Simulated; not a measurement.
# Bands of 1T-BiSI monolayer along high-symmetry lines

1T-BiSI monolayer, with a = 4.130 Å in the plane. The plot shows bands taken from a PBE calculation by the program (a plane-wave cutoff of 420 eV and 12 × 12 × 1 k-points). Zero is the top of the valence band.

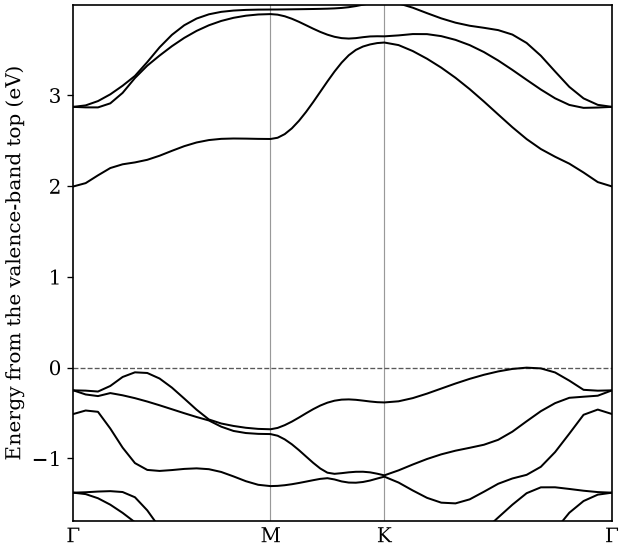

On the lines shown, the highest filled state is between Γ and K (about 37 % of the way from Γ), the lowest empty one at Γ. That makes an indirect gap of 2.00 eV. Vertical transitions start at 2.25 eV, at Γ. PBE as a rule gives too small a gap, so the measured one is probably larger. Spin–orbit coupling is left out.

The run (SCF, bands and DOS, PBE-D3(BJ), BiSI, 3 atoms, k-mesh 12×12×1, cutoff 420 eV) took 9.3 s on 2 threads of Intel Xeon Platinum 8488C (Sapphire Rapids), shared host.
